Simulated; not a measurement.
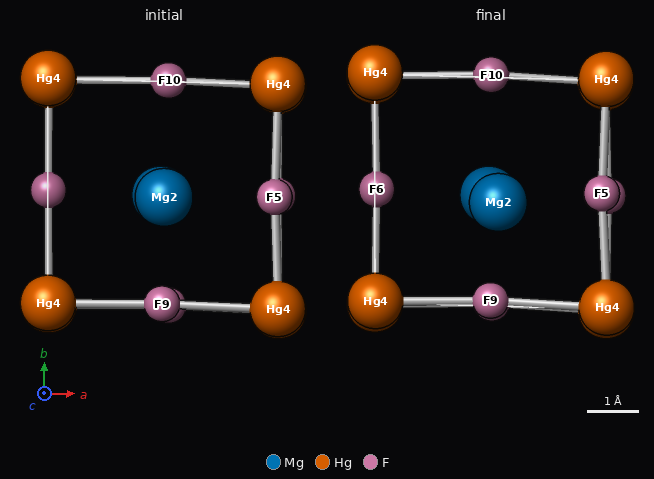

The structure of crystalline MgHgF₃ (a generated structure, set up in P1) (coarse preliminary run) before (left) and after (right) a relaxation, at one scale.

The picture is a ball-and-stick view of the cell of the calculation, seen along the c axis.

All numbers below come from DFT PBE, scalar-relativistic, plane waves, PAW. Set-up: plane-wave cutoff 420 eV; k-point mesh 6 × 6 × 4; occupations gaussian; smearing width 0.2 eV; no spin polarisation; cell and atoms relaxed; force threshold 0.025 eV/Å; at most 60 steps.

Summarise the run.

Answer. The run was cut off at its time limit before the relaxation converged, so the last structure is only a point on the way. A Mg atom moves most relative to the cell: 0.19 Å along [1 −1 0]. By element the largest moves are Mg 0.19 Å, F 0.10 Å, Hg 0.03 Å. The drawn cell changes as follows: a 4.543 → 4.578 Å (+0.8 %), b 4.451 → 4.520 Å (+1.5 %), c 9.093 → 9.170 Å (+0.8 %), α 88.4° → 88.2°, γ 91.5° → 91.8°; the volume changes by +3.2 %. Near-neighbour distances that change, for instance: F–Hg 2.181 → 2.270 Å, F–Hg 2.175 → 2.242 Å, F–Hg 2.364 → 2.312 Å, F–Hg 2.215 → 2.259 Å. Bond angles that change, for instance: F–Hg–F 92.6° → 95.1°, F–Hg–F 177.8° → 175.5°, Hg–F–Hg 177.8° → 175.5°. The space group stays P1 (No. 1). After 1 geometry step the energy has fallen by 24.1 meV per atom. The largest force component goes from 1.1 to 0.5 eV/Å. The pressure goes from 2.21 to −0.17 GPa.

Timing: the PBE cell relaxation behind this (10 atoms in its input) was stopped at its time limit after 5 min of wall time on one thread of Arm Neoverse V1, with a peak memory of 0.79 GiB. The command was `dft run input.yaml --threads 1 --pin off --max-ram 2048MiB --backend cpu --events-out ev --progress --plain --runs-dir out`. The host was shared with other jobs. The program was a development build.
